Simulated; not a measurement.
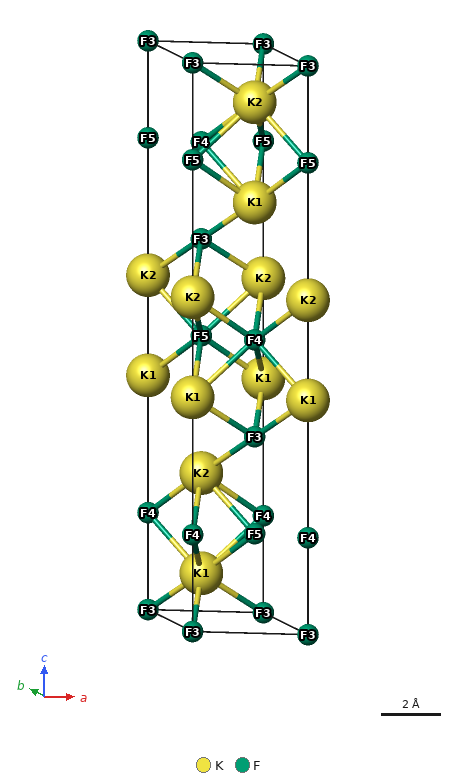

Fig. 1: The input geometry (ball-and-stick view of the cell 3 times as large as that of the calculation, set on its symmetry axes, seen slightly off an axis; atoms are numbered from 1 in the order of the input).

## K₂F₃: single-point calculation

The run: single-point calculation of K₂F₃ (5 atoms in the cell). Method and program: DFT, PBE, plane waves, PAW.

The structure was made by swapping elements on the sites of another compound; it need not be a known phase.

The input:
```yaml
crystal:
  lattice:
    - [1.9887583467, 1.1482101668, 6.6198538044]
    - [-1.9887583467, 1.1482101668, 6.6198538044]
    - [0.0, -2.2964203337, 6.6198538044]
  atoms:
    - { symbol: K, position: [0.4119089486, 0.4119089486, 0.4119089486] }
    - { symbol: K, position: [0.5880910514, 0.5880910514, 0.5880910514] }
    - { symbol: F, position: [0.0, 0.0, 0.0] }
    - { symbol: F, position: [0.1704326064, 0.1704326064, 0.1704326064], spin: 0.55 }
    - { symbol: F, position: [0.8295673936, 0.8295673936, 0.8295673936], spin: 0.55 }
  symmetry: { detect: false }
basis:
  ecutwfc: 420
kpoints:
  mp_grid: { grid: [15, 15, 15] }
hamiltonian:
  xc: pbe
scf:
  occupations: { method: gaussian, width: 0.1 }
output:
  forces: true
  eigenvalues: true
  stress: true
magnetization:
  spin_polarized: true
```

Machine: 1 thread of Intel Xeon (Granite Rapids), 192 GiB of memory available, shared host.

Launched with:
```bash
dft run input.yaml --threads 1 --pin off --max-ram 2560MiB --backend cpu --events-out ev --progress --plain --runs-dir out
```

Output:
```
basis.fft_grid_basis auto: the FFT boxes are laid along the combinations [[1, 0, -1], [0, 1, -1], [0, 0, 1]] of the cell's own vectors, 3.978, 3.978 and 7.007 Å long. The dense box has 27×27×48 points. Along the cell's own vectors, as sized, it would have 48×48×48, 3.16 times as many. Of the 12 symmetry operations that the crystal satisfies within crystal.symmetry.tolerance (time reversal apart; of a slab, those that keep its plane) the dense box along the cell's own vectors carries 12, and the one as laid loses 8 of those. basis.fft_grid_basis: typed keeps the cell's own vectors: state it where this run's energies or levels are differenced outside the engine with another run's, or held beside a run that keeps those vectors.
Engine: dft, x86_64-unknown-linux-gnu
Pseudopotentials: kind: paw
Pseudopotential: K, paw, valence charge 9, recommended cutoff 420 eV (normal), K.paw
Pseudopotential: F, paw, valence charge 7, recommended cutoff 420 eV (normal), F.paw
Functional definition: PBE
  parameter kappa = 0.804
  parameter beta = 0.06672455060314922
  exchange = pbe_x(kappa = kappa, mu = beta*pi^2/3)
  correlation = pbe_c(beta = beta)
name one with --spill-dir DIR, on a local disk that has 689.9 MiB free on top of a fifth of its size, which is kept free (a 1 TiB disk: 205.48 GiB free)
with nothing else changed it takes a maximum of at least 2.81 GiB, with nothing to spare, and 3.09 GiB leaves up to a tenth: --max-ram 3.09GiB where that set the maximum, else more of the term that did, and with no share typed, where 3.09 GiB is over 0.88 of the host's memory or its container's limit, a share of 0.88 or more that holds the maximum too (--max-ram-frac F), where one does; The budget is ten elevenths of this run's memory maximum, which was set by `override`, `--max-ram`. Only more of that lifts it, as far as the next of its terms, where there is one: `probe`, the memory found free on the host or within its container's limit (plus what this process already holds); `hard-limit-fraction`, `--max-ram-frac`'s share of the host's memory or its container's limit, at most the whole. Or run on fewer --threads (every phase holds memory for each worker), or reduce the deck (k-points, bands, cutoff, basis.xc_grid; a resume cannot: its deck is fixed); --dry-run prints the memory plan (there is none under scf.eigensolver.kind: dense, nor of a phonons: deck that is refused for the q-mesh of its integrals; under relax.cell it leaves out what runs after the relaxation; the manual's page Python interface lists what else it leaves out, under The engine at run.memory_plan())
```

Outcome:

```csv
quantity,value
outcome,refused by the program
space group (tolerance 0.01 Å),R-3m (166)
```

Settings chosen away from the usual ones: kpoints.mp_grid.grid set to [15, 15, 15] (from [12, 12, 12]); crystal.symmetry set to {"detect": false}. The program refused the input: “memory limit exceeded: the `cold-start seed` phase needs 2.80 GiB against the run's memory maximum of 2.50 GiB; largest carriers: wavefunctions 2.32 GiB, unmodelled-tail allowance 0.28 GiB, plane-wave basis 0.18 GiB, ion tables 0.02 GiB, trial-orbital tables 0.00 GiB …”

Cost: the run behind this (5 atoms in its input) lasted 19 s of wall time on one thread of Intel Xeon 6975P-C (Granite Rapids). The machine was shared with other jobs. The program was a development build.
